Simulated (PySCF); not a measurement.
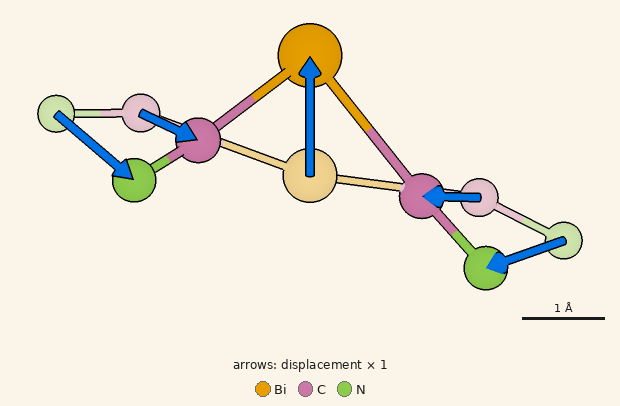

A relaxation of C$_{2}$BiN$_{2}$ (charge +1). The starting structure is drawn faded, the final one solid; blue arrows show the displacements, at their true length. The two geometries are superimposed by the best rigid fit.

A ball-and-stick model, seen from a free direction.

The start is a saddle point found before, displaced along its imaginary mode.

Theory: RKS TPSS, Bi def2-SVP with ECP60, C def2-SVP, N def2-SVP; non-relativistic Hamiltonian with scalar-relativistic core potentials; density fitting in PySCF 2.14.0. Set-up: symmetry kept (C2v).

### What did the optimiser do to the structure, and how much energy did it gain?

The energy falls by 54.5 kcal/mol in 21 geometry steps. Largest force component: 3.8 eV/Å at the start, 0.014 eV/Å at the end. The Bi atom moves most after the best rigid fit: 1.62 Å. Largest moves by element: Bi 1.62 Å, N 1.27 Å, C 0.83 Å. Among the contacts that change: Bi–C 2.403 → 2.195 Å, C–N 1.229 → 1.179 Å. Bond angles that change, for instance: C–Bi–C 167.0° → 91.9°, Bi–C–N 159.6° → 175.9°. The run took 46 s on 2 threads of AMD EPYC 9R45 96-Core Processor (Zen 5), with other jobs on the host, peak memory 0.66 GiB.
